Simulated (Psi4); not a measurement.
**N2H: property calculation**

System: N2H (dinitrogen monohydride), multiplicity 2, SMILES [N]=N.
Method: PBE/def2-SVP, UKS (Psi4 1.11).

The geometry comes from this level: PBE0-D4/def2-TZVP.

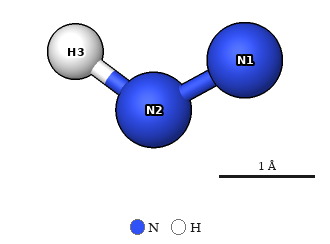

*The structure as given in the input (ball-and-stick view, seen at a tilt; atoms are numbered from 1 in the order of the input).*

Bond lengths as drawn: H–N 1.06 Å and N–N 1.16 Å.

The input (job.inp):
```
memory 1600 MB

molecule geom {
  0 2
  N      1.34270710    -1.14653463     0.61639087
  N     -0.50769382    -0.41141227    -0.32144241
  H     -0.83501328     1.55794691    -0.29494845
  units bohr
  symmetry c1
}

set reference uks
set puream true
set scf_type pk
set dft_radial_points 99
set dft_spherical_points 590
set d_convergence 0.0001
set e_convergence 0.0001
set maxiter 100

E, wfn = energy('pbe/def2-SVP', return_wfn=True)
oeprop(wfn, 'DIPOLE', 'QUADRUPOLE', 'MULLIKEN_CHARGES', 'LOWDIN_CHARGES', title='PBE')
```

Launch command:
```bash
psi4 -n 1 job.inp job.out
```

What the program printed:
```
Psi4 1.11 release

   => Loading Basis Set <=

    Name: DEF2-SVP
    Role: ORBITAL
    Keyword: BASIS

         ---------------------------------------------------------
                                   SCF
                              UKS Reference
                        1 Threads,   1525 MiB Core
         ---------------------------------------------------------

  ==> Geometry <==

    Molecular point group: c1
    Full point group: Cs

    Geometry (in Bohr), charge = 0, multiplicity = 2:

       Center              X                  Y                   Z               Mass
    ------------   -----------------  -----------------  -----------------  -----------------
         N            1.082235022342    -0.450619345593    -0.000000000000    14.003074004430
         N           -0.991160593758     0.287588165288    -0.000000000000    14.003074004430
         H           -1.265420011003     2.265212323392     0.000000000000     1.007825032230

  Running in c1 symmetry.

  Rotational constants: A =     22.24294  B =      1.57435  C =      1.47029 [cm^-1]
  Rotational constants: A = 666826.59258  B =  47197.89636  C =  44078.05740 [MHz]
  Nuclear repulsion =   27.719687070139454

  Charge       = 0
  Multiplicity = 2
  Electrons    = 15
  Nalpha       = 8
  Nbeta        = 7

  ==> Algorithm <==

  SCF Algorithm Type is PK.
  DIIS enabled.
  MOM disabled.
  Fractional occupation disabled.
  Guess Type is SAD.
  Energy threshold   = 1.00e-04
  Density threshold  = 1.00e-04
  Integral threshold = 1.00e-12

  ==> Primary Basis <==

  Basis Set: DEF2-SVP
    Blend: DEF2-SVP
    Number of shells: 15
    Number of basis functions: 33
    Number of Cartesian functions: 35
    Spherical Harmonics?: true
    Max angular momentum: 2

  ==> DFT Potential <==

   => LibXC <=

    Version 7.1.2

   => Composite Functional: PBE <=

    PBE GGA Exchange-Correlation Functional

    Deriv               =              1
    GGA                 =           TRUE
    Meta                =          FALSE

    Exchange Hybrid     =          FALSE
    MP2 Hybrid          =          FALSE

   => Exchange Functionals <=

    1.0000     XC_GGA_X_PBE

   => Correlation Functionals <=

    1.0000     XC_GGA_C_PBE

   => LibXC Density Thresholds  <==

    XC_GGA_C_PBE:  1.00E-12
    XC_GGA_X_PBE:  1.00E-15

   => Molecular Quadrature <=

    Radial Scheme          =       TREUTLER
    Pruning Scheme         =           NONE
    Nuclear Scheme         =       TREUTLER

    Blocking Scheme        =         OCTREE
    BS radius alpha        =              1
    Pruning alpha          =              1
    Radial Points          =             99
    Spherical Points       =            590
    Total Points           =         168104
    Total Blocks           =           1304
    Max Points             =            256
    Max Functions          =             33
    Weights Tolerance      =       1.00E-15

  ==> Integral Setup <==

  Using in-core PK algorithm.
   Calculation information:
      Number of atoms:                   3
      Number of AO shells:              15
      Number of primitives:             29
      Number of atomic orbitals:        35
      Number of basis functions:        33

      Integral cutoff                 1.00e-12
      Number of threads:                 1

  Performing in-core PK
  Using 315282 doubles for integral storage.
  We computed 7260 shell quartets total.
  Whereas there are 7260 unique shell quartets.

  ==> DiskJK: Disk-Based J/K Matrices <==

    J tasked:                  Yes
    K tasked:                   No
    wK tasked:                  No
    Memory [MiB]:              989
    Schwarz Cutoff:          1E-12

  Cached 100.0% of DFT collocation blocks in 0.151 [GiB].

  Minimum eigenvalue in the overlap matrix is 5.9710889309E-03.
  Reciprocal condition number of the overlap matrix is 1.5460654839E-03.
    Using symmetric orthogonalization.

  ==> Pre-Iterations <==

  SCF Guess: Superposition of Atomic Densities via on-the-fly atomic UHF (no occupation information).

   -------------------------
    Irrep   Nso     Nmo
   -------------------------
     A         33      33
   -------------------------
    Total      33      33
   -------------------------

  ==> Iterations <==

                        Total Energy        Delta E     RMS |[F,P]|

   @UKS iter SAD:  -109.53404382053309   -1.09534e+02   0.00000e+00
   @UKS iter   1:  -109.73478930200045   -2.00745e-01   1.25391e-02 DIIS/ADIIS
   @UKS iter   2:  -109.69818765536381    3.66016e-02   1.49408e-02 DIIS/ADIIS
   @UKS iter   3:  -109.82493805827175   -1.26750e-01   6.79467e-04 DIIS/ADIIS
   @UKS iter   4:  -109.82513249328804   -1.94435e-04   5.19190e-04 DIIS/ADIIS
   @UKS iter   5:  -109.82510836231340    2.41310e-05   5.58367e-04 DIIS/ADIIS
   @UKS iter   6:  -109.82525927455144   -1.50912e-04   4.02071e-05 DIIS
   @UKS iter   7:  -109.82526082174539   -1.54719e-06   1.14387e-05 DIIS
  Energy and wave function converged.

  ==> Post-Iterations <==

   Electrons on quadrature grid:
      Nalpha   =    8.0000000372 ; deviation = 3.720e-08
      Nbeta    =    7.0000000375 ; deviation = 3.750e-08
      Ntotal   =   15.0000000747 ; deviation = 7.471e-08

   @Spin Contamination Metric:   2.553237232E-03
   @S^2 Expected:                7.500000000E-01
   @S^2 Observed:                7.525532372E-01
   @S   Expected:                5.000000000E-01
   @S   Observed:                5.000000000E-01

    Orbital Energies [Eh]
    ---------------------

    Alpha Occupied:

       1A    -14.072643     2A    -14.053226     3A     -0.981160
       4A     -0.603729     5A     -0.422413     6A     -0.391413
       7A     -0.361024     8A     -0.159288

    Alpha Virtual:

       9A     -0.082189    10A      0.029281    11A      0.394661
      12A      0.459656    13A      0.535846    14A      0.608844
      15A      0.616464    16A      0.636407    17A      0.709816
      18A      0.735585    19A      0.829764    20A      0.952320
      21A      1.261098    22A      1.405745    23A      1.728819
      24A      1.786635    25A      1.923353    26A      1.938650
      27A      2.118192    28A      2.397248    29A      2.505356
      30A      2.740581    31A      2.885234    32A      3.177170
      33A      3.242050

    Beta Occupied:

       1A    -14.069269     2A    -14.039843     3A     -0.967140
       4A     -0.582819     5A     -0.387346     6A     -0.382646
       7A     -0.335278

    Beta Virtual:

       8A     -0.095365     9A     -0.068705    10A      0.051723
      11A      0.410539    12A      0.491755    13A      0.552669
      14A      0.622136    15A      0.632922    16A      0.655128
      17A      0.745884    18A      0.751790    19A      0.839190
      20A      0.965640    21A      1.287120    22A      1.436582
      23A      1.741040    24A      1.820866    25A      1.958505
      26A      1.984959    27A      2.165343    28A      2.422725
      29A      2.528719    30A      2.768150    31A      2.894604
      32A      3.202800    33A      3.262451

    Final Occupation by Irrep:
              A
    DOCC [     7 ]
    SOCC [     1 ]
    NA   [     8 ]
    NB   [     7 ]

  @UKS Final Energy:  -109.82526082174539

   => Energetics <=

    Nuclear Repulsion Energy =             27.7196870701394538
    One-Electron Energy =                -203.2966443822580800
    Two-Electron Energy =                  79.7104709290800031
    DFT Exchange-Correlation Energy =     -13.9587744387067740
    Empirical Dispersion Energy =           0.0000000000000000
    VV10 Nonlocal Energy =                  0.0000000000000000
    Total Energy =                       -109.8252608217453883

  UHF NO Occupations:
  HONO-2 :    6  A 1.9997393
  HONO-1 :    7  A 1.9993652
  HONO-0 :    8  A 1.0000000
  LUNO+0 :    9  A 0.0006348
  LUNO+1 :   10  A 0.0002607
  LUNO+2 :   11  A 0.0002439
  LUNO+3 :   12  A 0.0001246

Computation Completed

Properties will be evaluated at   0.000000,   0.000000,   0.000000 [a0]

Properties computed using the SCF density matrix

 Multipole Moments:

 ------------------------------------------------------------------------------------
     Multipole            Electronic (a.u.)      Nuclear  (a.u.)        Total (a.u.)
 ------------------------------------------------------------------------------------

 L = 1.  Multiply by 2.5417464519 to convert [e a0] to [Debye]
 Dipole X            :          0.3160703           -0.6278990           -0.3118287
 Dipole Y            :         -0.4648251            1.1239941            0.6591690
 Dipole Z            :          0.0000000            0.0000000            0.0000000
 Magnitude           :                                                    0.7292057

 ------------------------------------------------------------------------------------

	total time  =          4 seconds =       0.07 minutes

Properties will be evaluated at   0.000000,   0.000000,   0.000000 [a0]

Properties computed using the PBE density matrix

 Multipole Moments:

 ------------------------------------------------------------------------------------
     Multipole            Electronic (a.u.)      Nuclear  (a.u.)        Total (a.u.)
 ------------------------------------------------------------------------------------

 L = 1.  Multiply by 2.5417464519 to convert [e a0] to [Debye]
 Dipole X            :          0.3160703           -0.6278990           -0.3118287
 Dipole Y            :         -0.4648251            1.1239941            0.6591690
 Dipole Z            :          0.0000000            0.0000000            0.0000000
 Magnitude           :                                                    0.7292057

 L = 2.  Multiply by 1.3450342976 to convert [e a0^2] to [Debye ang]
 Quadrupole XX       :        -26.0702882           16.6767116           -9.3935767
 Quadrupole XY       :          7.8174148           -8.2754997           -0.4580848
 Quadrupole XZ       :          0.0000000           -0.0000000            0.0000000
 Quadrupole YY       :        -14.5534824            7.1315401           -7.4219423
 Quadrupole YZ       :         -0.0000000            0.0000000           -0.0000000
 Quadrupole ZZ       :         -8.0589479            0.0000000           -8.0589479
 Traceless XX        :         -9.8427154            8.7406277           -1.1020877
 Traceless YY        :          1.6740904           -0.8045438            0.8695466
 Traceless ZZ        :          8.1686249           -7.9360839            0.2325411

 ------------------------------------------------------------------------------------
  Mulliken Charges: (a.u.)
   Center  Symbol    Alpha    Beta     Spin     Total
       1     N     3.90243  3.22201  0.68042 -0.12444
       2     N     3.57399  3.42791  0.14608 -0.00190
       3     H     0.52358  0.35008  0.17349  0.12634

   Total alpha =  8.00000, Total beta =  7.00000, Total charge = -0.00000

  Lowdin Charges: (a.u.)
   Center  Symbol    Alpha    Beta     Spin     Total
       1     N     3.85710  3.20381  0.65330 -0.06091
       2     N     3.60121  3.39231  0.20890  0.00648
       3     H     0.54169  0.40388  0.13781  0.05443

  Total alpha =  8.00000, Total beta =  7.00000, Total charge = -0.00000

    Psi4 run time: 0:00:03.81
```

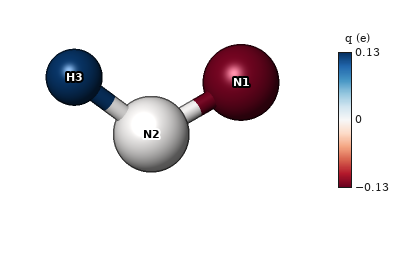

*Mulliken charges, as the colour of each atom (ball-and-stick view, seen at a tilt; atoms are numbered from 1 in the order of the input).*

By element: N −0.12 to 0.00 and H +0.13 e.

Results in brief:

```json
{"quantity": "outcome", "value": "converged"}
{"quantity": "total energy", "value": "−109.825261 hartree"}
{"quantity": "basis functions", "value": "33"}
{"quantity": "⟨S²⟩", "value": "0.753"}
{"quantity": "dipole moment", "value": "1.85 D"}
{"quantity": "hardware", "value": "1 thread of Intel Xeon @ 2.70GHz, 189 GiB of memory available, shared host"}
{"quantity": "wall time", "value": "5.4 s"}
{"quantity": "peak memory", "value": "0.36 GiB"}
```
